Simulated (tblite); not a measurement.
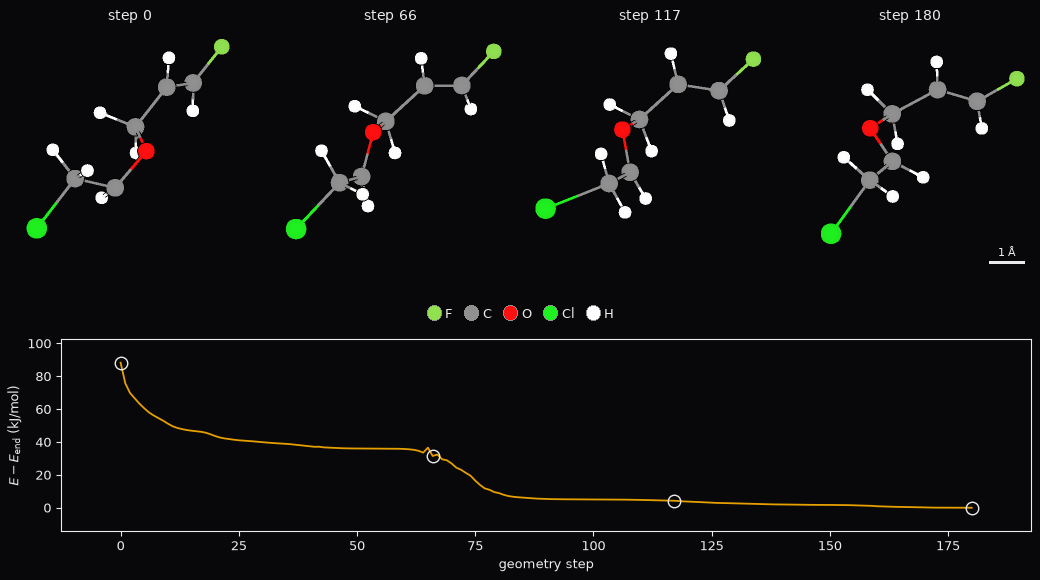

Frames of a relaxation of C5H7ClFO (multiplicity 2), marked on the history of the run. A ball-and-stick model, seen from a free direction.

These are results of GFN2-xTB geometry optimisation, gas phase in tblite, not measurements. 

**Describe the path.**

The energy falls by 88.3 kJ/mol in 180 geometry steps. The atom that moves furthest after the best rigid fit is the O atom (1.83 Å). By element the largest moves are O 1.83 Å, H 1.46 Å, F 1.34 Å, C 0.98 Å, Cl 0.59 Å. Some distances before and after: C–Cl 1.802 → 1.964 Å, C–C 1.506 → 1.416 Å, C–H 1.137 → 1.080 Å, C–O 1.386 → 1.352 Å. Among the angles between lasting bonds that change: C–C–H 110.3° → 122.1°, O–C–H 109.0° → 118.0°, C–O–C 108.2° → 116.6°. Among other motions, groups turn about C–O by about 115°. From step 0 to 66: the O atom moves most (1.13 Å), energy −56.8 kJ/mol. From step 66 to 117: the Cl atom moves most (0.65 Å), energy −27.2 kJ/mol. From step 117 to 180: the Cl atom moves most (1.04 Å), energy −4.26 kJ/mol.

| step | E − E(0), kJ/mol |
| --- | --- |
| 0 | 0.00 |
| 1 | -12.66 |
| 2 | -18.50 |
| 3 | -21.74 |
| 4 | -25.03 |
| 5 | -27.77 |
| 6 | -30.31 |
| 7 | -32.16 |
| 8 | -33.72 |
| 9 | -35.35 |
| 10 | -37.13 |
| 19 | -43.57 |
| 28 | -47.89 |
| 37 | -49.96 |
| 46 | -51.98 |
| 55 | -52.30 |
| 64 | -54.75 |
| 73 | -67.08 |
| 82 | -81.19 |
| 91 | -83.06 |
| 99 | -83.27 |
| 108 | -83.43 |
| 117 | -84.05 |
| 126 | -85.36 |
| 135 | -86.03 |
| 144 | -86.49 |
| 153 | -86.69 |
| 162 | -87.65 |
| 171 | -88.20 |
| 180 | -88.32 |

Run time: the GFN2-xTB geometry optimisation behind this (15 atoms in its input) took 1.3 s of wall time on one thread of Arm Neoverse V1, with a peak memory of 0.18 GiB. The host was shared with other jobs, which can slow a run.
